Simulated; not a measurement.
## Changed inputs in constrained RPA: RuS2 (1T sheet)

What does U in RuS2 (1T sheet) depend on besides the window?

Method: constrained RPA on PBE, plane waves, PAW.

## Step 1: The starting structure

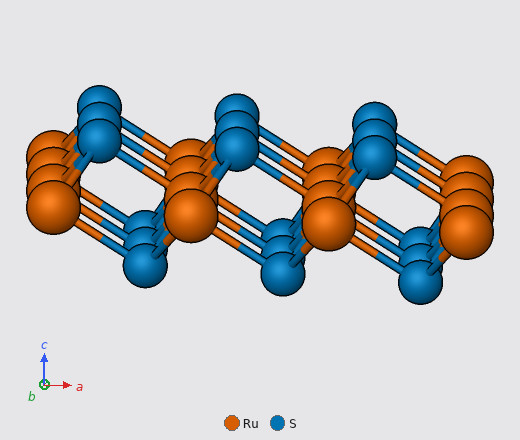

Start, viewed nearly edge on; ruthenium orange, sulfur blue. 3×3×1 cells are drawn. Some periodic images of atoms are drawn too.

The cell holds 3 atoms: 1 Ru and 2 S. Its edges and angles: a = 3.464 Å, b = 3.464 Å, c = 29.617 Å, α = 90.0°, β = 90.0°, γ = 120.0°. Vacuum lies along c.

The structure was relaxed with PBE. The structure was generated from a model, not taken from a measurement. The runs that relaxed it are not among those shown. The program's search for lower electronic states was switched off, so nothing shows that the state found is the lowest. The default PAW set here is soft_2. Its files were made with PBE. The Coulomb interaction is cut off across the vacuum.

## Step 2: Base: Ru t2g + anion p, bands v8 to c1, 6×6×1 mesh, medium accuracy

Constrained RPA screens the interaction with every transition except those inside the target bands, which a later many-body model would treat itself.

input.yaml reads:

```yaml
crystal:
  lattice:
    - [0.0, 2.4490665, 2.4490665]
    - [2.4490665, -2.4490665, 0.0]
    - [17.09949059, 17.09949059, -17.09949059]
  atoms:
    - { symbol: Ru, position: [0.0, 0.0, 0.3192165679] }
    - { symbol: S, position: [0.3333333333, 0.6666666667, 0.362300208] }
    - { symbol: S, position: [0.6666666667, 0.3333333333, 0.2761329277] }
  periodic: [true, true, false]
kpoints:
  mp_grid: { grid: [12, 12, 1] }
hamiltonian:
  xc: pbe
scf:
  occupations: { method: gaussian, width: 0.08 }
  n_extra_bands: 19
  max_iter: 150
  lower_state_search: "off"
output:
  crpa:
    kmesh: [6, 6, 1]
    target_bands: [v8, c1]
    projections:
      - { species: Ru, l: d, shell: 4, orbitals: [dxz, dyz, dxy] }
      - { species: S, l: p, shell: 3 }
  local_orbitals:
    kmesh: [12, 12, 1]
    orbitals:
      - { species: Ru, l: d, shell: 4, orbitals: [dxz, dyz, dxy] }
      - { species: S, l: p, shell: 3 }
    window: { bands: [v8, c1] }
    seedname: lo
```

On the command line:

```
$ dft run input.yaml --threads 4 --pin off --max-ram 14745MiB --backend cpu --events-out ev --progress --plain --runs-dir out
```

Numbers of over 12 decimals in the logs are rounded to 6 here.

What it wrote:

```text
scf.n_extra_bands = 19 over 14 filled bands (N_el = 28.0): the run solves 33 bands
Engine: dft, aarch64-unknown-linux-gnu
Pseudopotentials: kind: paw
Pseudopotential: Ru, paw, valence charge 16, recommended cutoff 420 eV (normal), Ru.paw
Pseudopotential: S, paw, valence charge 6, recommended cutoff 420 eV (normal), S.paw
Functional definition: PBE
  parameter kappa = 0.804
  parameter beta = 0.066725
  exchange = pbe_x(kappa = kappa, mu = beta*pi^2/3)
  correlation = pbe_c(beta = beta)
Crystal: 3 atoms, lattice volume = 307.684 Å³
Basis set: ecut = 420 eV, 6009 PW (Γ)
Bands: 33, of which v1, the nominal top of the filled ones, is band 14 counted from 1 (13 counted from 0)
Symmetry: 12 space group operations
Space group: P-3m1 (ITA 164), of the structure as read, at distance tolerance 6.8e-5 Å
k-points: 19 of 144
Non-local potential: Ru, projectors of the file, l = 0: 3, l = 1: 2, l = 2: 2, l = 3: 1
Non-local potential: S, projectors of the file, l = 0: 2, l = 1: 2, l = 2: 2
PAW form: soft (Blöchl's): semilocal exchange-correlation on the pseudo side does not see the compensation charge
PAW one-centre angular grid: Ru, 590 points (default); XC on 64 Gauss nodes
PAW one-centre angular grid: S, 110 points (default); XC on 64 Gauss nodes
Initial density: superposition of atomic densities (neutral atoms: chi_scale 0, normalization atom), corrected by the library's trained network
Initial wavefunctions: pseudopotential atomic-orbital guess
Functional: x = pbe(κ = 0.804, μ = 0.219515), c = pbe(β = 0.066725)
SCF iter   1: F=—  HF=-7683.226002 eV  |F-HF|=—  |Δ(HF+E_count)|=         —  Δρ=1.49e-3  dr2=8.74e-3  ethr=1.77e-3  ⟨swp⟩=11.3  Hψ=4885  notcnv=0  defer=178
preconditioner: auto → LDOS  [metal: Δε(μ)=0.037 eV  Ē_g=13.180 eV  σ=0.080 eV  W_gap=0.25  n_scr=16 (ndim 8)  ℏωp=9.5 eV  f_vac=0.784  D(μ)=4.94/eV (n_scr^D=16)  β→1.0]
SCF iter   2: F=—  HF=-7683.226768 eV  |F-HF|=—  |Δ(HF+E_count)|=   7.66e-4  Δρ=9.24e-4  dr2=2.23e-3  ethr=3.12e-5  ⟨swp⟩=3.6  Hψ=1442  notcnv=0  defer=226
SCF iter   3: F=—  HF=-7683.226347 eV  |F-HF|=—  |Δ(HF+E_count)|=   4.21e-4  Δρ=1.97e-4  dr2=1.68e-4  ethr=7.98e-6  ⟨swp⟩=3.2  Hψ=836  notcnv=0  defer=226
SCF iter   4: F=—  HF=-7683.226423 eV  |F-HF|=—  |Δ(HF+E_count)|=   7.60e-5  Δρ=1.24e-4  dr2=7.47e-5  ethr=5.99e-7  ⟨swp⟩=2.5  Hψ=709  notcnv=0  defer=226
SCF iter   5: F=—  HF=-7683.226427 eV  |F-HF|=—  |Δ(HF+E_count)|=   3.96e-6  Δρ=5.47e-5  dr2=1.79e-5  ethr=2.67e-7  ⟨swp⟩=2.2  Hψ=669  notcnv=0  defer=225
SCF iter   6: F=—  HF=-7683.226435 eV  |F-HF|=—  |Δ(HF+E_count)|=   8.07e-6  Δρ=1.86e-5  dr2=1.69e-6  ethr=6.40e-8  ⟨swp⟩=2.1  Hψ=545  notcnv=0  defer=225
[...]
cRPA screening: q 26/36 (q-point 12)
cRPA screening: q 28/36 (q-point 15)
cRPA screening: q 30/36 (q-point 16)
cRPA screening: q 34/36 (q-point 17)
cRPA screening: q 36/36 (q-point 22)
SCF converged after 7 iterations
Free energy (F): -7683.226438 eV
Harris-Foulkes:  -7683.226438 eV  (|F-HF|=8.53e-8)
Internal energy: -7683.210691 eV  (E = F + TS)
E sigma→0 (E₀):  -7683.218565 eV
Entropy (-TS):   -0.015747 eV (-5.249 meV/atom)
Fermi energy:    -5.598759 eV
--- Per-component energies (eV) ---
  E_band       = -657.730613
  E_kinetic    = 725.867772
  E_local      = -45038.442753  (includes V_loc(G=0)·N_el)
  E_nonlocal   = 401.387088
  E_hartree    = 21948.502811
  E_xc         = -382.927709
  E_vxc        = -411.620835  (∫ρ·V_xc dr)
  E_paw        = -4661.609375  (= ΣΔE_a)
  E_vpaw       = -231.932734  (= ΣTr[D̂ρ^β])
  E_aug_tail   = -0.000180  (compensation charges beyond the density's cutoff)
  E_ewald      = 19324.011655
  E_smearing   = -0.015747  (= −TS)
  E_closure    = 0.000000  (closes the sum)
  Σ components = -7683.226438   (vs F -7683.226438, Δ=0.00e0)
--- Band table (eV; the first three rows and the last of 19) ---
  k-point 0: bands = [... 10 lower, -7.3824, -6.9479, -6.0703, -6.0703, -5.7003, -2.2245, -2.2245, -0.5715, ... 15 higher]
  k-point 1: bands = [... 10 lower, -7.5716, -6.7847, -6.3640, -5.8878, -5.4410, -2.6290, -2.3358, -0.4235, ... 15 higher]
  k-point 2: bands = [... 10 lower, -7.8942, -6.6286, -6.4807, -5.6185, -5.2388, -3.2933, -2.5480, -0.0429, ... 15 higher]
  k-point 18: bands = [... 10 lower, -8.8230, -8.2846, -6.8439, -5.5551, -5.5551, -3.1409, -3.1409, 2.1150, ... 15 higher]
  the weakly bound empty levels are not read free of the cell's end (no_gap_told)
--- cRPA (band scheme, projected local orbitals): target bands 7..15 (1-based), 9 Wannier function(s), 6×6×1 mesh, 30 bands' worth read of 35 solved, ecut_chi 136.0 eV, v(q+G=0) probe_charge, pair densities all_electron ---
  χ-basis size per q: N_G = 1095..1143
  window electrons = 16.0000, filled by tetrahedron_uncorrected; constrained ε̄⁻¹(q = 0, 0) head = 0.617381; min gauge Gram eig = 0.3251
  Kanamori averages over each shell's own Wannier functions (sites counted from 0, functions from 1):
  Each shell's averages of U are screened by what lies outside the whole window alone: parameters of one model of all the shells.
    Site 0, 4D, 3 of 5 d orbitals (Wannier functions 1, 2, 3; wannier90's mr 2, 3, 5):
      screened: U = 4.0282 eV, U' = 3.1351 eV, J = 0.4338 eV
      screened, to within: U = 1.3e-2 eV, U' = 1.3e-2 eV, J = 7.2e-4 eV
      bare: V = 15.1506 eV, V' = 13.9199 eV, J = 0.6017 eV
    Site 1, 3P, 3 of 3 p orbitals (Wannier functions 4, 5, 6; wannier90's mr 1, 2, 3):
      screened: U = 3.8026 eV, U' = 2.9091 eV, J = 0.3387 eV
      screened, to within: U = 6.3e-3 eV, U' = 6.3e-3 eV, J = 6.9e-4 eV
      bare: V = 11.4926 eV, V' = 9.8275 eV, J = 0.5647 eV
    Site 2, 3P, 3 of 3 p orbitals (Wannier functions 7, 8, 9; wannier90's mr 1, 2, 3):
      screened: U = 3.8026 eV, U' = 2.9091 eV, J = 0.3387 eV
      screened, to within: U = 6.3e-3 eV, U' = 6.3e-3 eV, J = 6.9e-4 eV
      bare: V = 11.4926 eV, V' = 9.8275 eV, J = 0.5647 eV
  Hermiticity witness max|P − P†| over intra, direct and exchange elements: 8.44e-15 eV (screened), 1.78e-15 eV (bare)
  Reality witness max|Im| over intra, direct and exchange elements: 3.14e-12 eV (screened), 7.41e-12 eV (bare)
```

The job ended after 5.1 min (4 threads of Arm Neoverse V1, shared host; peak memory 1.8 GiB; 20 min of CPU time).

Numbers from this step:

| Quantity | Value |
| --- | --- |
| U | 4.028 eV |
| U prime (inter-orbital) | 3.135 eV |
| J | 0.4338 eV |
| bare V | 15.15 eV |
| bare J | 0.6017 eV |
| stated bound on U | 0.01300 eV |
| U over bare V | 0.2659 |
| electrons in the window | 16 |
| head of the constrained inverse dielectric matrix | 0.6174 |
| least eigenvalue of the projection's overlap | 0.3251 |
| target functions | 9 |
| bands in the sums | 30 |
| r.m.s. miss of the model bands | 6.31e-4 eV |
| width of the target bands | 6.451 eV |
| weight of the projected orbitals in the window | 0.9552 |

On the Ru t2g shell, screening brings the on-site interaction from 15.2 eV down to U = 4.03 eV.

## Step 3: Changed: 9×9×1 mesh

Changes to input.yaml since step 2:

```diff
@@ -21,3 +21,3 @@
   crpa:
-    kmesh: [6, 6, 1]
+    kmesh: [9, 9, 1]
     target_bands: [v8, c1]
@@ -26,8 +26 @@
       - { species: S, l: p, shell: 3 }
-  local_orbitals:
-    kmesh: [12, 12, 1]
-    orbitals:
-      - { species: Ru, l: d, shell: 4, orbitals: [dxz, dyz, dxy] }
-      - { species: S, l: p, shell: 3 }
-    window: { bands: [v8, c1] }
-    seedname: lo
```

What it wrote:

```text
[...]
Crystal: 3 atoms, lattice volume = 307.684 Å³
Basis set: ecut = 420 eV, 6009 PW (Γ)
Bands: 33, of which v1, the nominal top of the filled ones, is band 14 counted from 1 (13 counted from 0)
Symmetry: 12 space group operations
[...]
k-points: 19 of 144
[...]
SCF iter   1: F=—  HF=-7683.226002 eV  |F-HF|=—  |Δ(HF+E_count)|=         —  Δρ=1.49e-3  dr2=8.74e-3  ethr=1.77e-3  ⟨swp⟩=11.3  Hψ=4885  notcnv=0  defer=178
[...]
SCF iter   7: F=-7683.226438 eV  HF=-7683.226438 eV  |F-HF|=8.53e-8  |Δ(HF+E_count)|=   3.21e-6  Δρ=3.19e-6  dr2=2.53e-8  ethr=3.57e-10  ⟨swp⟩=19.1  Hψ=6096  notcnv=0
SCF 1 converged in 7 iterations: F = -7683.226438 eV  dr2 = 2.53e-8
[...]
NSCF: frozen V_eff on 12 k-points
[...]
cRPA screening: q 1/81
cRPA screening: q 2/81
cRPA screening: q 6/81 (q-point 3)
cRPA screening: q 10/81 (q-point 4)
cRPA screening: q 14/81 (q-point 5)
[...]
k-point 18: bands = [... 10 lower, -8.8230, -8.2846, -6.8439, -5.5551, -5.5551, -3.1409, -3.1409, 2.1150, ... 15 higher]
  the weakly bound empty levels are not read free of the cell's end (no_gap_told)
[...]
χ-basis size per q: N_G = 1095..1143
[...]
Site 0, 4D, 3 of 5 d orbitals (Wannier functions 1, 2, 3; wannier90's mr 2, 3, 5):
      screened: U = 4.0271 eV, U' = 3.1346 eV, J = 0.4334 eV
      screened, to within: U = 1.3e-2 eV, U' = 1.3e-2 eV, J = 7.0e-4 eV
      bare: V = 15.1441 eV, V' = 13.9135 eV, J = 0.6017 eV
    Site 1, 3P, 3 of 3 p orbitals (Wannier functions 4, 5, 6; wannier90's mr 1, 2, 3):
      screened: U = 3.8060 eV, U' = 2.9115 eV, J = 0.3390 eV
      screened, to within: U = 5.9e-3 eV, U' = 5.9e-3 eV, J = 6.5e-4 eV
      bare: V = 11.4833 eV, V' = 9.8169 eV, J = 0.5646 eV
    Site 2, 3P, 3 of 3 p orbitals (Wannier functions 7, 8, 9; wannier90's mr 1, 2, 3):
      screened: U = 3.8060 eV, U' = 2.9115 eV, J = 0.3390 eV
      screened, to within: U = 5.9e-3 eV, U' = 5.9e-3 eV, J = 6.5e-4 eV
      bare: V = 11.4833 eV, V' = 9.8169 eV, J = 0.5646 eV
[...]
[key lines of the parts left out:]
SCF converged after 7 iterations
Free energy (F): -7683.226438 eV
Fermi energy:    -5.598759 eV
```

The job ended after 20 min (4 threads; peak memory 2 GiB).

Numbers from this step:

```
U                                                 : 4.027 eV
U prime (inter-orbital)                           : 3.135 eV
J                                                 : 0.4334 eV
bare V                                            : 15.14 eV
bare J                                            : 0.6017 eV
stated bound on U                                 : 0.01298 eV
U over bare V                                     : 0.2659
electrons in the window                           : 16.00
head of the constrained inverse dielectric matrix : 0.6321
least eigenvalue of the projection's overlap      : 0.3251
target functions                                  : 9
bands in the sums                                 : 30
width of the target bands                         : 6.451 eV
weight of the projected orbitals in the window    : 0.9552
```

On the Ru t2g shell, screening brings the on-site interaction from 15.1 eV down to U = 4.03 eV.

## Step 4: Changed: 3×3×1 mesh

Changes to input.yaml since step 3:

```diff
@@ -21,3 +21,3 @@
   crpa:
-    kmesh: [9, 9, 1]
+    kmesh: [3, 3, 1]
     target_bands: [v8, c1]
```

What it wrote:

```text
[...]
Crystal: 3 atoms, lattice volume = 307.684 Å³
Basis set: ecut = 420 eV, 6009 PW (Γ)
Bands: 33, of which v1, the nominal top of the filled ones, is band 14 counted from 1 (13 counted from 0)
Symmetry: 12 space group operations
[...]
k-points: 19 of 144
[...]
screened: U = 3.8597 eV, U' = 2.9733 eV, J = 0.3337 eV
      screened, to within: U = 7.4e-3 eV, U' = 7.4e-3 eV, J = 8.1e-4 eV
      bare: V = 11.5618 eV, V' = 9.9135 eV, J = 0.5580 eV
    Site 2, 3P, 3 of 3 p orbitals (Wannier functions 7, 8, 9; wannier90's mr 1, 2, 3):
      screened: U = 3.8597 eV, U' = 2.9733 eV, J = 0.3337 eV
      screened, to within: U = 7.4e-3 eV, U' = 7.4e-3 eV, J = 8.1e-4 eV
      bare: V = 11.5618 eV, V' = 9.9135 eV, J = 0.5580 eV
[...]
[key lines of the parts left out:]
SCF converged after 7 iterations
Free energy (F): -7683.226438 eV
Fermi energy:    -5.598759 eV
```

Run time: 43 s. Hardware: 4 threads; peak memory 1.7 GiB.

This step gave:

| Item | Value |
| --- | --- |
| U | 4.166 eV |
| U prime (inter-orbital) | 3.263 eV |
| J | 0.4387 eV |
| bare V | 15.26 eV |
| bare J | 0.6042 eV |
| stated bound on U | 0.01395 eV |
| U over bare V | 0.2731 |
| electrons in the window | 16 |
| head of the constrained inverse dielectric matrix | 0.6092 |
| least eigenvalue of the projection's overlap | 0.3251 |
| target functions | 9 |
| bands in the sums | 30 |
| width of the target bands | 6.451 eV |
| weight of the projected orbitals in the window | 0.9552 |

On the Ru t2g shell, screening brings the on-site interaction from 15.3 eV down to U = 4.17 eV.

## Step 5: Changed: sums over states

Changes to input.yaml since step 4:

```diff
@@ -21,3 +21,3 @@
   crpa:
-    kmesh: [3, 3, 1]
+    kmesh: [6, 6, 1]
     target_bands: [v8, c1]
@@ -26 +26,4 @@
       - { species: S, l: p, shell: 3 }
+    accuracy: sum_over_states
+    n_empty_bands: 56
+    ecut_chi: 136
```

What it wrote:

```text
[...]
Crystal: 3 atoms, lattice volume = 307.684 Å³
Basis set: ecut = 420 eV, 6009 PW (Γ)
Bands: 33, of which v1, the nominal top of the filled ones, is band 14 counted from 1 (13 counted from 0)
Symmetry: 12 space group operations
[...]
k-points: 19 of 144
[...]
screened: U = 4.1355 eV, U' = 3.1232 eV, J = 0.4835 eV
      bare: V = 15.1506 eV, V' = 13.9199 eV, J = 0.6017 eV
    Site 1, 3P, 3 of 3 p orbitals (Wannier functions 4, 5, 6; wannier90's mr 1, 2, 3):
      screened: U = 3.9783 eV, U' = 2.9458 eV, J = 0.3834 eV
      bare: V = 11.4926 eV, V' = 9.8275 eV, J = 0.5647 eV
    Site 2, 3P, 3 of 3 p orbitals (Wannier functions 7, 8, 9; wannier90's mr 1, 2, 3):
      screened: U = 3.9783 eV, U' = 2.9458 eV, J = 0.3834 eV
      bare: V = 11.4926 eV, V' = 9.8275 eV, J = 0.5647 eV
[...]
[key lines of the parts left out:]
SCF converged after 7 iterations
Free energy (F): -7683.226438 eV
Fermi energy:    -5.598759 eV
```

It took 52 s on 4 threads; peak memory 0.99 GiB.

This variant gives U = 4.14 eV against 4.03 eV. It is a finite sum over empty states with no bound on its error and stays out of the table below.

## Step 6: Changed: sums over states on smooth products

Changes to input.yaml since step 5:

```diff
@@ -27,3 +27,4 @@
     accuracy: sum_over_states
-    n_empty_bands: 56
+    pair_densities: pseudo
+    n_empty_bands: 28
     ecut_chi: 136
```

What it wrote:

```text
[...]
Crystal: 3 atoms, lattice volume = 307.684 Å³
Basis set: ecut = 420 eV, 6009 PW (Γ)
Bands: 33, of which v1, the nominal top of the filled ones, is band 14 counted from 1 (13 counted from 0)
Symmetry: 12 space group operations
[...]
k-points: 19 of 144
[...]
screened: U = 4.2783 eV, U' = 3.1820 eV, J = 0.5238 eV
      bare: V = 15.1506 eV, V' = 13.9199 eV, J = 0.6017 eV
    Site 1, 3P, 3 of 3 p orbitals (Wannier functions 4, 5, 6; wannier90's mr 1, 2, 3):
      screened: U = 4.1170 eV, U' = 3.0115 eV, J = 0.4133 eV
      bare: V = 11.4926 eV, V' = 9.8275 eV, J = 0.5647 eV
    Site 2, 3P, 3 of 3 p orbitals (Wannier functions 7, 8, 9; wannier90's mr 1, 2, 3):
      screened: U = 4.1170 eV, U' = 3.0115 eV, J = 0.4133 eV
      bare: V = 11.4926 eV, V' = 9.8275 eV, J = 0.5647 eV
[...]
[key lines of the parts left out:]
SCF converged after 7 iterations
Free energy (F): -7683.226438 eV
Fermi energy:    -5.598759 eV
```

Run time: 26 s. Hardware: 4 threads; peak memory 0.81 GiB; 100 s of CPU time.

This variant gives U = 4.28 eV against 4.03 eV. It is a finite sum over empty states with no bound on its error and stays out of the table below.

[end of part 1 of 2]

[Paths, hosts, dates, memory and timing lines, banners, echoed tables and standing remarks are left out of the program output.]

[Logs are printed without paths, hosts, clocks, repeated set-up lines and the standing remarks that a program may print on its own settings, such as how far it seeks lower states.]

[Runs of the session that timed out or met a known fault of the program may be left out.]

[Hosts, paths, dates, database ids (printed as entryN), source tags and the programs' standing remarks are cut or masked in the printed files.]
